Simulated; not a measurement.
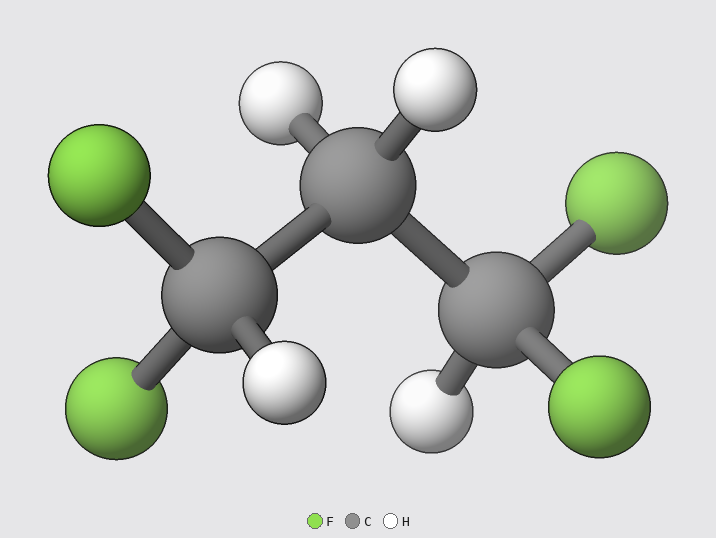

The picture shows the input geometry.

Input file:

```yaml
crystal:
  periodic: [false, false, false]
  atoms:
    - {symbol: F, position_ang: [-1.825156, -1.086301, 1.132958]}
    - {symbol: C, position_ang: [-0.560276, -0.636183, 0.950903]}
    - {symbol: F, position_ang: [0.263948, -1.718772, 0.974779]}
    - {symbol: C, position_ang: [-0.458652, 0.054411, -0.383343]}
    - {symbol: C, position_ang: [0.926183, 0.580377, -0.653628]}
    - {symbol: F, position_ang: [0.951253, 1.189930, -1.863374]}
    - {symbol: F, position_ang: [1.255835, 1.514632, 0.279328]}
    - {symbol: H, position_ang: [-0.298196, 0.001270, 1.799962]}
    - {symbol: H, position_ang: [-1.159637, 0.891573, -0.409537]}
    - {symbol: H, position_ang: [-0.732004, -0.657757, -1.165007]}
    - {symbol: H, position_ang: [1.702002, -0.190281, -0.642440]}
basis:
  gaussian: {orbitals: def2-SVP}
hamiltonian: {xc: {name: PBE}, dispersion: d3bj}
md: {timestep: 0.5 fs, n_steps: 50, ensemble: nvt_langevin, temperature: 700, initial_velocities: maxwell_boltzmann, friction: 0.01, seed: 706}
```

It was started with:

```sh
dft run in.yaml --threads 4 --pin off --events-out ev --progress --plain --max-ram 11315MiB
```

Output (its end):

```
mean field -14018.09188334 eV, -515.1553749087 hartree, gradient 2.1e-5 eV, S^2 0.000000; 1 other end points of the search recorded, 0 dependent functions left out
the calculation of the forces begins
reference -14018.09190666 eV, -515.1553757659 hartree; 29, 29 occupied and 89, 89 virtual orbitals, 1298 factors
md step    50: t =    25.00 fs  T =   436.5 K  F+E_penalty+E_count = -14018.27535900 eV  E_kin = 0.620663 eV  (30 SCF iters)
Total energy: -14018.27538232 eV, -515.1621183721 hartree
Atom 0 at    -1.830901    -1.114151     1.420483 Å, force     1.428752     1.232123    -0.989923 eV/Å
Atom 1 at    -0.536712    -0.660665     0.983812 Å, force    -2.772193    -1.067722    -2.426923 eV/Å
Atom 2 at     0.162459    -1.789282     0.817688 Å, force     0.754760    -0.571557    -0.483399 eV/Å
Atom 3 at    -0.522288     0.215085    -0.346070 Å, force     1.195580    -1.623987    -0.667902 eV/Å
Atom 4 at     0.929295     0.716391    -0.680767 Å, force    -1.234790    -0.491410     0.778965 eV/Å
Atom 5 at     1.022107     1.247418    -1.895937 Å, force    -0.795588     1.369326    -1.521808 eV/Å
Atom 6 at     1.384505     1.609149     0.228421 Å, force    -0.105724     0.403281     0.539369 eV/Å
Atom 7 at    -0.116498    -0.131708     1.768156 Å, force     1.035884     1.682520     2.330577 eV/Å
Atom 8 at    -1.113759     1.121535    -0.267631 Å, force    -0.788539     0.390187     0.143854 eV/Å
Atom 9 at    -0.792433    -0.406621    -1.295330 Å, force    -0.071942     0.742600     1.522539 eV/Å
Atom 10 at     1.620210    -0.073275    -0.774782 Å, force     1.353800    -2.065360     0.774651 eV/Å
Dipole moment:     0.046692     0.069593    -0.066382 e Å
```

The calculation finished and met its thresholds.

Timing: the calculation behind this (11 atoms in its input) took 22 s on 4 threads of AMD EPYC 9R45. The host was shared with other jobs. The program was a development build.
